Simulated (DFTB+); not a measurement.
Energy and gradient calculation, with input and output: PH3O

The run: energy and gradient calculation of PH3O, SMILES O=[PH3]. Method and program: DFTB2, R-SCC (DFTB+ 25.1).

The geometry comes from this level: GFN2-xTB.

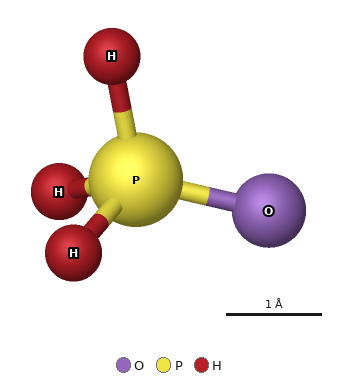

The input geometry (ball-and-stick view, seen at an oblique angle).

## The input (dftb_in.hsd)
```
# DFTB2 energy and gradient
Geometry = GenFormat {
  5 C
  O P H
     1  1     -1.381960     -0.328270      0.532950
     2  2     -0.058510     -0.014650      0.022530
     3  3      0.807060      0.564860      0.939400
     4  3      0.663660     -1.098320     -0.454890
     5  3     -0.030250      0.876380     -1.039990
}

Hamiltonian = DFTB {
  SCC = Yes
  SlaterKosterFiles = Type2FileNames {
    Prefix = "slakos/"
    Separator = ""
    Suffix = ".spl"
    LowerCaseTypeName = Yes
  }
  MaxAngularMomentum = {
    O = "p"
    P = "d"
    H = "s"
  }
  SCCTolerance = 0.0001
}

Analysis = {
  PrintForces = Yes
}

Options = {
  WriteResultsTag = Yes
}

InputVersion = 25.1
```

Machine: 1 thread of AMD EPYC (Zen 5), 32 GiB of memory available, shared host.

Command:
```bash
dftb+ > dftb.out
```

## Log
```
|  DFTB+ development version (commit: a23bfb2)

Reading input file 'dftb_in.hsd'
Parser version: 14

--------------------------------------------------------------------------------
Reading SK-files:
./slakos/oo.spl
./slakos/op.spl
./slakos/oh.spl
./slakos/pp.spl
./slakos/ph.spl
./slakos/hh.spl
Done.

Processed input in HSD format written to 'dftb_pin.hsd'

Starting initialization...
--------------------------------------------------------------------------------
OpenMP threads:              1
Chosen random seed:          15109881
Current stacksize:           unlimited
Mode:                        Static calculation
Self consistent charges:     Yes
SCC-tolerance:                 0.100000E-03
Max. scc iterations:                    100
Shell resolved Hubbard:      No
Spin polarisation:           No
Nr. of up electrons:             7.000000
Nr. of down electrons:           7.000000
Periodic boundaries:         No
Electronic solver:           Relatively robust
Mixer:                       Broyden mixer
Mixing parameter:                  0.200000
Nr. of chrg. vec. in memory:            100
Max. SCC-cycles:                        100
Electronic temperature:              0.100000E-07 H      0.272114E-06 eV
Initial charges:             Set automatically (system chrg:   0.000E+00)
Included shells:             O:  s, p
                             P:  s, p, d
                             H:  s
Extra options:
                             Mulliken analysis
                             Force calculation
Force type                   original

--------------------------------------------------------------------------------

***  Geometry step: 0

 iSCC Total electronic   Diff electronic      SCC error
    1   -0.64205016E+01    0.00000000E+00    0.55399208E+00
    2   -0.64413405E+01   -0.64205016E+01    0.30806475E+00
    3   -0.64485639E+01   -0.20838909E-01    0.36198471E-01
    4   -0.64485774E+01   -0.72234505E-02    0.45483924E-01
    5   -0.64487760E+01   -0.13525037E-04    0.32431711E-02
    6   -0.64487770E+01   -0.19853415E-03    0.70315227E-04

Total Energy:                       -6.2702985370 H         -170.6235 eV
Extrapolated to 0K:                 -6.2702985370 H         -170.6235 eV
Total Mermin free energy:           -6.2702985370 H         -170.6235 eV
Force related energy:               -6.2702985370 H         -170.6235 eV

--------------------------------------------------------------------------------
--------------------------------------------------------------------------------
--------------------------------------------------------------------------------
Missing                                +       0.00 (100.0%)       0.01 (100.0%)
Total                                  =       0.00 (100.0%)       0.01 (100.0%)
--------------------------------------------------------------------------------
```

## File detailed.out
```
Fermi distribution function

Calculation with static geometry

********************************************************************************
 iSCC Total electronic   Diff electronic      SCC error
    6   -0.64487770E+01   -0.19853415E-03    0.70315227E-04
********************************************************************************

 Total charge:    -0.00000000

 Atomic gross charges (e)
 Atom           Charge
    1      -0.22427214
    2       0.26232266
    3      -0.01280727
    4      -0.01247971
    5      -0.01276354

Nr. of electrons (up):     14.00000000
Atom populations (up)
 Atom       Population
    1       6.22427214
    2       4.73767734
    3       1.01280727
    4       1.01247971
    5       1.01276354

l-shell populations (up)
 Atom Sh.   l       Population
    1   1   0       1.74240096
    1   2   1       4.48187118
    2   1   0       1.31073947
    2   2   1       2.61302387
    2   3   2       0.81391400
    3   1   0       1.01280727
    4   1   0       1.01247971
    5   1   0       1.01276354

Orbital populations (up)
 Atom Sh.   l   m       Population  Label
    1   1   0   0       1.74240096  s
    1   2   1  -1       1.53317296  p_y
    1   2   1   0       1.52261025  p_z
    1   2   1   1       1.42608797  p_x
    2   1   0   0       1.31073947  s
    2   2   1  -1       0.91881345  p_y
    2   2   1   0       0.90627440  p_z
    2   2   1   1       0.78793602  p_x
    2   3   2  -2       0.28566013  d_xy
    2   3   2  -1       0.07460943  d_yz
    2   3   2   0       0.10321259  d_z2
    2   3   2   1       0.23197009  d_xz
    2   3   2   2       0.11846176  d_x2-y2
    3   1   0   0       1.01280727  s
    4   1   0   0       1.01247971  s
    5   1   0   0       1.01276354  s

Fermi level:                        -0.1594371742 H           -4.3385 eV
Band energy:                        -6.2301637049 H         -169.5314 eV
TS:                                  0.0000000000 H            0.0000 eV
Band free energy (E-TS):            -6.2301637049 H         -169.5314 eV
Extrapolated E(0K):                 -6.2301637049 H         -169.5314 eV
Input / Output electrons (q):     14.0000000000     14.0000000000

Energy H0:                          -6.4562477639 H         -175.6834 eV
Energy SCC:                          0.0074707532 H            0.2033 eV
Total Electronic energy:            -6.4487770108 H         -175.4802 eV
Repulsive energy:                    0.1784784737 H            4.8566 eV
Total energy:                       -6.2702985370 H         -170.6235 eV
Extrapolated to 0:                  -6.2702985370 H         -170.6235 eV
Total Mermin free energy:           -6.2702985370 H         -170.6235 eV
Force related energy:               -6.2702985370 H         -170.6235 eV

Non-constrained calculation

SCC converged

Total Forces
    1     -0.062455135442     -0.014839736501      0.024091418444
    2      0.052364857739      0.012631169233     -0.019926232883
    3      0.006544888789      0.005082405963      0.009795704064
    4      0.005281997650     -0.011311232988     -0.003969767697
    5     -0.001736608737      0.008437394293     -0.009991121929

Maximal derivative component:        0.624551E-01 au

Dipole moment:    0.52223372    0.12295592   -0.20162622 au
Dipole moment:    1.32738583    0.31252280   -0.51248277 Debye
```

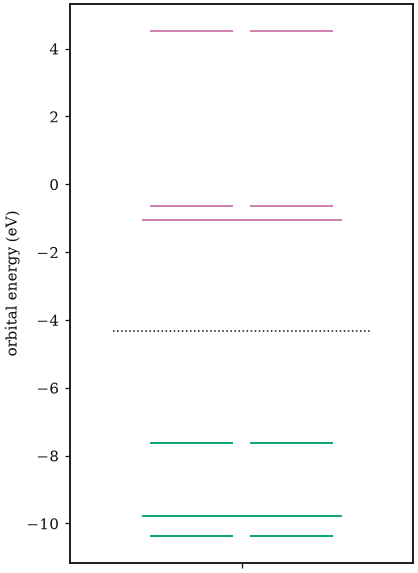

Orbital energies near the frontier; the dotted line parts filled from empty levels, and levels within 0.02 eV of each other stand side by side. Highest filled −7.62 eV, lowest empty −1.05 eV, 6.57 eV apart.

## Summary

| quantity | value |
| --- | --- |
| outcome | converged |
| Mermin free energy | −6.270299 hartree |
| basis functions | 16 |
| largest force | 3.526 eV/Å |
| HOMO | −7.62 eV |
| LUMO | −1.05 eV |
| dipole moment | 1.46 D |
| peak memory | 0.073 GiB |

## Remarks

Settings chosen away from the usual ones: scf_conv.

Time and hardware: the DFTB+ run behind this (5 atoms in its input) took 0.06 s (wall time) on one thread of AMD EPYC 9R45 (Zen 5). The machine was shared, so the time is rough.
